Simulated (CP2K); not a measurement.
# CH7BGeN2 (SMILES BN/C=[N]/[GeH3]): AM1

Aim: the vertical singlet–triplet gap of CH7BGeN2 at AM1, from 2 runs. 

The results are computed with CP2K 2026.2.

5 further runs of the same task are left out: 1 that didn't finish, 4 set aside as unsound or not needed.

## 1. The system as given

CH7BGeN2 has 12 atoms, charge 0, and is taken as a singlet. SMILES: `BN/C=[N]/[GeH3]`. The shape comes from a force field and isn't a relaxed structure. This is one conformer, not always the lowest.

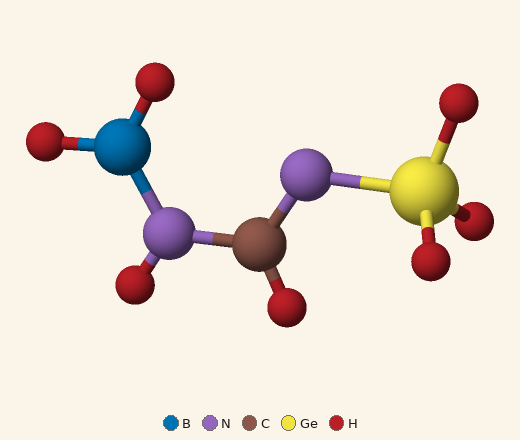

Viewed from a chosen angle; boron blue, nitrogen purple, carbon brown, germanium yellow, hydrogen red.

## 2. Energy and gradient at AM1

The input, gas.inp:

```
&GLOBAL
   PROJECT gas
   RUN_TYPE ENERGY_FORCE
   PRINT_LEVEL MEDIUM
&END GLOBAL

&FORCE_EVAL
   METHOD Quickstep
   &DFT
      # Quickstep
      &QS
         METHOD AM1
         EPS_DEFAULT 1.0E-10
         &SE
            &COULOMB
               CUTOFF [angstrom] 50
               RC_RANGE [angstrom] 0
            &END COULOMB
            &EXCHANGE
               CUTOFF [angstrom] 50
               RC_RANGE [angstrom] 0
            &END EXCHANGE
         &END SE
      &END QS
      &POISSON
         PERIODIC NONE
         POISSON_SOLVER ANALYTIC
      &END POISSON
      &SCF
         SCF_GUESS ATOMIC
         EPS_SCF 1.0E-06
         MAX_SCF 80
         ADDED_MOS 4
         &DIAGONALIZATION
            ALGORITHM STANDARD
         &END DIAGONALIZATION
         &MIXING
            METHOD DIRECT_P_MIXING
            ALPHA 0.4
         &END MIXING
      &END SCF
      &PRINT
         &MOMENTS
            PERIODIC F
            REFERENCE COM
            MAX_MOMENT 1
         &END MOMENTS
         &MO ON
            ENERGIES T
            OCCUPATION_NUMBERS T
            NDIGITS 6
            &EACH
               QS_SCF 0
            &END EACH
            ADD_LAST NUMERIC
         &END MO
         &HIRSHFELD OFF
         &END HIRSHFELD
      &END PRINT
   &END DFT
   # atoms, cell and kinds
   &SUBSYS
      &CELL
         ABC 14.8 15.9 13.7
         PERIODIC NONE
      &END CELL
      &COORD
         SCALED T
         B    0.44545270   0.62700000   0.59660584
         N    0.39866892   0.54245912   0.59433577
         C    0.43692568   0.47108176   0.54729197
         N    0.52135135   0.47733333   0.50394891
         Ge   0.56937838   0.38315094   0.44265693
         H    0.51262162   0.64288050   0.55754745
         H    0.40684459   0.68623270   0.63552555
         H    0.33922973   0.53630189   0.62860584
         H    0.40408784   0.41239623   0.55385401
         H    0.66077027   0.40993082   0.39954015
         H    0.58483784   0.31376730   0.52242336
         H    0.50661486   0.35053459   0.36447445
      &END COORD
   &END SUBSYS
   &PRINT
      &FORCES ON
      &END FORCES
   &END PRINT
&END FORCE_EVAL
```

On the command line:

```sh
$ OMP_NUM_THREADS=1 cp2k.psmp -i gas.inp > gas.out 2>&1
```

The log of the run:

```text
CP2K| version string:                                       CP2K version 2026.2
 CP2K| Input file name                                                   gas.inp

 GLOBAL| Basis set file name                                           BASIS_SET
 GLOBAL| Potential file name                                           POTENTIAL
 GLOBAL| Coordinate file name                                      __STD_INPUT__
 GLOBAL| Method name                                                        CP2K
 GLOBAL| Project name                                                        gas
 GLOBAL| Run type                                                   ENERGY_FORCE
 GLOBAL| FFT library                                                       FFTW3
 GLOBAL| Diagonalization library                                       ScaLAPACK
 GLOBAL| Global print level                                               MEDIUM
 GLOBAL| Total number of message passing processes                             1
 GLOBAL| Number of threads for this process                                    1
 GLOBAL| CPU model name                                 Intel(R) Xeon(R) 6975P-C

 CELL| Volume [angstrom^3]:                                          3223.884000
 CELL| Vector a [angstrom]:      14.800     0.000     0.000   |a| =    14.800000
 CELL| Vector b [angstrom]:       0.000    15.900     0.000   |b| =    15.900000
 CELL| Vector c [angstrom]:       0.000     0.000    13.700   |c| =    13.700000
 CELL| Angle (b,c), alpha [degree]:                                    90.000000
 CELL| Angle (a,c), beta  [degree]:                                    90.000000
 CELL| Angle (a,b), gamma [degree]:                                    90.000000
 CELL| Numerically orthorhombic:                                             YES
 CELL| Periodicity                                                          NONE

 GENERATE|  Preliminary Number of Bonds generated:                             0
 GENERATE|  Achieved consistency in connectivity generation.

                                   2008 - 2015

 SEMIEMPIRICAL|                             Coulomb Integral cutoff/taper values
 SEMIEMPIRICAL| Cutoff [a.u.]                                             94.486
 SEMIEMPIRICAL| Taper  [a.u.]                                             94.486
 SEMIEMPIRICAL| Range  [a.u.]                                              0.000

 SEMIEMPIRICAL|                            Exchange Integral cutoff/taper values
 SEMIEMPIRICAL| Cutoff [a.u.]                                             94.486
 SEMIEMPIRICAL| Taper  [a.u.]                                             94.486
 SEMIEMPIRICAL| Range  [a.u.]                                              0.000

 ATOMIC KIND INFORMATION

  1. Atomic kind: B                                     Number of atoms:       1

     Orbital Basis Set                                              Boron_STO-6G

       Number of orbital shell sets:                                           2
       Number of orbital shells:                                               2
       Number of primitive Cartesian functions:                               12
       Number of Cartesian basis functions:                                    4
       Number of spherical basis functions:                                    4
       Norm type:                                                              2

     AE Potential information for                                          Boron
       Gaussian exponent of the core charge distribution:               2.974420
       Electronic configuration (s p d ...):                       2   1   0   0

  2. Atomic kind: N                                     Number of atoms:       2

     Orbital Basis Set                                           Nitrogen_STO-6G

       Number of orbital shell sets:                                           2
       Number of orbital shells:                                               2
       Number of primitive Cartesian functions:                               12
       Number of Cartesian basis functions:                                    4
       Number of spherical basis functions:                                    4
       Norm type:                                                              2

     AE Potential information for                                       Nitrogen
       Gaussian exponent of the core charge distribution:               3.555556
       Electronic configuration (s p d ...):                       2   3   0   0

  3. Atomic kind: C                                     Number of atoms:       1

     Orbital Basis Set                                             Carbon_STO-6G

       Number of orbital shell sets:                                           2
       Number of orbital shells:                                               2
       Number of primitive Cartesian functions:                               12
       Number of Cartesian basis functions:                                    4
       Number of spherical basis functions:                                    4
       Norm type:                                                              2

     AE Potential information for                                         Carbon
       Gaussian exponent of the core charge distribution:               3.373250
       Electronic configuration (s p d ...):                       2   2   0   0

  4. Atomic kind: Ge                                    Number of atoms:       1

     Orbital Basis Set                                          Germanium_STO-6G

       Number of orbital shell sets:                                           2
       Number of orbital shells:                                               2
       Number of primitive Cartesian functions:                               12
       Number of Cartesian basis functions:                                    4
       Number of spherical basis functions:                                    4
       Norm type:                                                              2

     AE Potential information for                                      Germanium
       Gaussian exponent of the core charge distribution:               1.343725
       Electronic configuration (s p d ...):                       2   2   0   0

  5. Atomic kind: H                                     Number of atoms:       7

     Orbital Basis Set                                           Hydrogen_STO-6G

       Number of orbital shell sets:                                           1
       Number of orbital shells:                                               1
       Number of primitive Cartesian functions:                                6
       Number of Cartesian basis functions:                                    1
       Number of spherical basis functions:                                    1
       Norm type:                                                              2

     AE Potential information for                                       Hydrogen
       Gaussian exponent of the core charge distribution:              12.500000
       Electronic configuration (s p d ...):                       1   0   0   0

 MOLECULE KIND INFORMATION

 All atoms are their own molecule, skipping detailed information

 TOTAL NUMBERS AND MAXIMUM NUMBERS

  Total number of            - Atomic kinds:                                   5
                             - Atoms:                                         12
                             - Shell sets:                                    17
                             - Shells:                                        17
                             - Primitive Cartesian functions:                102
                             - Cartesian basis functions:                     27
                             - Spherical basis functions:                     27

  Maximum angular momentum of the orbital basis functions:                     1

 MODULE QUICKSTEP: ATOMIC COORDINATES IN ANGSTROM

   Atom Kind Element         X             Y             Z       Z(eff)     Mass
      1    1 B     5      6.592700      9.969300      8.173500   3.0000  10.8110
      2    2 N     7      5.900300      8.625100      8.142400   5.0000  14.0067
      3    3 C     6      6.466500      7.490200      7.497900   4.0000  12.0107
[... 8 lines of this table left out ...]
     12    5 H     1      7.497900      5.573500      4.993300   1.0000   1.0079

 SCF PARAMETERS         Density guess:                                    ATOMIC
                        --------------------------------------------------------
                        max_scf:                                              80
                        max_scf_history:                                       0
                        max_diis:                                              4
                        --------------------------------------------------------
                        eps_scf:                                        1.00E-06
                        eps_scf_history:                                0.00E+00
                        eps_diis:                                       1.00E-01
                        eps_eigval:                                     1.00E-05
                        --------------------------------------------------------
                        level_shift [a.u.]:                             0.000000
                        added MOs                                         4    0
                        --------------------------------------------------------
                        Mixing method:                           DIRECT_P_MIXING
                        --------------------------------------------------------
                        No outer SCF

 PW_GRID| Information for grid number                                          1
 PW_GRID| Cutoff [a.u.]                                                      1.0
 PW_GRID| spherical cutoff:                                                   NO
 PW_GRID|   Bounds   1             -7       7                Points:          15
 PW_GRID|   Bounds   2             -7       7                Points:          15
 PW_GRID|   Bounds   3             -6       5                Points:          12
 PW_GRID| Volume element (a.u.^3)   8.058         Volume (a.u.^3)     21755.8479
 PW_GRID| Grid span                                                    FULLSPACE

 POISSON| Solver                                                        ANALYTIC
 POISSON| Periodicity                                                       NONE

 Extrapolation method: initial_guess

 Number of electrons:                                                         28
 Number of occupied orbitals:                                                 14
 Number of molecular orbitals:                                                18

 Number of orbital functions:                                                 27
 Number of independent orbital functions:                                     27

 SCF WAVEFUNCTION OPTIMIZATION

  Step     Update method      Time    Convergence         Total energy    Change
  ------------------------------------------------------------------------------
     1 P_Mix/Diag. 0.40E+00    0.0     0.69706064       -21.6180061124 -2.16E+01
     2 P_Mix/Diag. 0.40E+00    0.0     0.42694753       -24.0061619751 -2.39E+00
     3 P_Mix/Diag. 0.40E+00    0.0     0.26065595       -25.7821108116 -1.78E+00
     4 P_Mix/Diag. 0.40E+00    0.0     0.15842522       -26.9775777702 -1.20E+00
     5 P_Mix/Diag. 0.40E+00    0.0     0.09607747       -27.7438244257 -7.66E-01
     6 DIIS/Diag.  0.62E-02    0.0     0.09836806       -28.2221932927 -4.78E-01
     7 DIIS/Diag.  0.17E-02    0.0     0.00480809       -28.9707358445 -7.49E-01
     8 DIIS/Diag.  0.14E-02    0.0     0.02657189       -28.9707033661  3.25E-05
     9 DIIS/Diag.  0.80E-02    0.0     0.02280397       -28.9691270564  1.58E-03
    10 DIIS/Diag.  0.32E-02    0.0     0.01277671       -28.9705882112 -1.46E-03
    11 DIIS/Diag.  0.11E-03    0.0     0.00024679       -28.9707646643 -1.76E-04
    12 DIIS/Diag.  0.55E-04    0.0     0.00014915       -28.9707647725 -1.08E-07
    13 DIIS/Diag.  0.28E-04    0.0     0.00010100       -28.9707648134 -4.09E-08
    14 DIIS/Diag.  0.83E-05    0.0     0.00004294       -28.9707648238 -1.04E-08
    15 DIIS/Diag.  0.14E-05    0.0     0.00000565       -28.9707648251 -1.30E-09
    16 DIIS/Diag.  0.93E-06    0.0     0.00000582       -28.9707648251 -3.87E-11
    17 DIIS/Diag.  0.59E-06    0.0     0.00000255       -28.9707648251 -2.12E-11
    18 DIIS/Diag.  0.41E-06    0.0     0.00000104       -28.9707648252 -5.07E-12
    19 DIIS/Diag.  0.35E-06    0.0     0.00000222       -28.9707648252 -1.53E-12
    20 DIIS/Diag.  0.19E-06    0.0     0.00000204       -28.9707648252 -2.10E-12
    21 DIIS/Diag.  0.49E-07    0.0     0.00000222       -28.9707648252 -8.10E-13
    22 DIIS/Diag.  0.19E-06    0.0     0.00000061       -28.9707648252  7.53E-13

  *** SCF run converged in    22 steps ***

  Core-core repulsion energy [eV]:                           1846.00178591535860
  Core Hamiltonian energy [eV]:                             -1216.73332867885756
  Two-electron integral energy [eV]:                        -2835.20611902367500
  Electronic energy [eV]:                                   -2634.33638819069483

  Total energy [eV]:                                         -788.33460227533635

  Atomic reference energy [eV]:                               790.62388312945893
  Heat of formation [kcal/mol]:                                52.79207481985083

 MO| EIGENVALUES AND OCCUPATION NUMBERS
 MO|
 MO|  Index      Eigenvalue [a.u.]        Eigenvalue [eV]             Occupation
 MO|      1              -1.322887             -35.997595               2.000000
 MO|      2              -1.139533             -31.008277               2.000000
 MO|      3              -0.846534             -23.035374               2.000000
[... 14 lines of this table left out ...]
 MO|     18               0.051542               1.402541               0.000000
 MO| Sum:                                                              28.000000
 MO| E(Fermi):           -0.345041 a.u.         -9.389050 eV
 MO| Band gap:            0.363146 a.u.          9.881697 eV

 POPULATION ANALYSIS

  # Atom   Element   Kind        Atomic population                    Net charge
       1      B         1                 2.720160                      0.279840
       2      N         2                 5.398473                     -0.398473
       4      N         2                 5.440436                     -0.440436
[... 8 lines of this table left out ...]
      12      H         5                 1.110662                     -0.110662
 # Total charge                          28.000000                      0.000000

 SE_DIPOLE| Dipole type                                             non-periodic
 SE_DIPOLE| Moment [a.u.]           0.86264585       0.57839271      -0.33535663
 SE_DIPOLE| Moment [Debye]          2.19262684       1.47012748      -0.85239146
 SE_DIPOLE| Derivative [a.u.]       0.00000000       0.00000000       0.00000000

 ENERGY| Total FORCE_EVAL ( QS ) energy [hartree]            -28.970764825156238

 FORCES| Atomic forces [hartree/bohr]
 FORCES|   Atom     x               y               z               |f|
 FORCES|      1 -7.02869094E-02 -5.38092231E-02  1.15640785E-02   8.92715523E-02
 FORCES|      2  4.50497855E-02  4.51022314E-02 -1.09555326E-02   6.46816678E-02
 FORCES|      3  1.31126019E-01  6.98516513E-02 -3.45621070E-02   1.52537947E-01
[... 9 lines of this table left out ...]
 FORCES| Sum     4.71844785E-16  7.28583860E-17 -8.25728375E-16
 FORCES| Total atomic force                                       9.53820316E-16

 MEMORY| Estimated peak process memory [MiB]                                 188

 -------------------------------------------------------------------------------
 ----                             MULTIGRID INFO                            ----
 -------------------------------------------------------------------------------
 total grid count     :          2970              cutoff [a.u.]            1.00

 -------------------------------------------------------------------------------
 -                                                                             -
 -                                T I M I N G                                  -
 -                                                                             -
 -------------------------------------------------------------------------------
 SUBROUTINE                       CALLS  ASD         SELF TIME        TOTAL TIME
                                MAXIMUM       AVERAGE  MAXIMUM  AVERAGE  MAXIMUM
 CP2K                                 1  1.0    0.004    0.004    0.041    0.041
 qs_forces                            1  2.0    0.000    0.000    0.033    0.033
 qs_energies                          1  3.0    0.000    0.000    0.031    0.031
 scf_env_do_scf                       1  4.0    0.000    0.000    0.029    0.029
 scf_env_do_scf_inner_loop           22  5.0    0.001    0.001    0.029    0.029
 qs_scf_new_mos                      22  6.0    0.000    0.000    0.021    0.021
 calculate_dm_sparse                 22  7.0    0.000    0.000    0.011    0.011
 cp_dbcsr_plus_fm_fm_t               22  8.0    0.000    0.000    0.011    0.011
 dbcsr_multiply_generic              22  9.0    0.001    0.001    0.009    0.009
 rebuild_ks_matrix                   23  6.9    0.000    0.000    0.006    0.006
 build_se_fock_matrix                23  7.9    0.000    0.000    0.006    0.006
 qs_ks_update_qs_env                 22  6.0    0.000    0.000    0.006    0.006
 make_m2s                            44 10.0    0.000    0.000    0.005    0.005
 build_fock_matrix_coulomb           23  8.9    0.002    0.002    0.004    0.004
 eigensolver_simple                  22  7.0    0.000    0.000    0.004    0.004
 -------------------------------------------------------------------------------

 -------------------------------------------------------------------------------
```

Run time: 0.99 s. Hardware: 1 thread of Intel Xeon 6975P-C (Granite Rapids), shared host; peak memory 0.18 GiB.

(Part 1 of 2 ends here.)
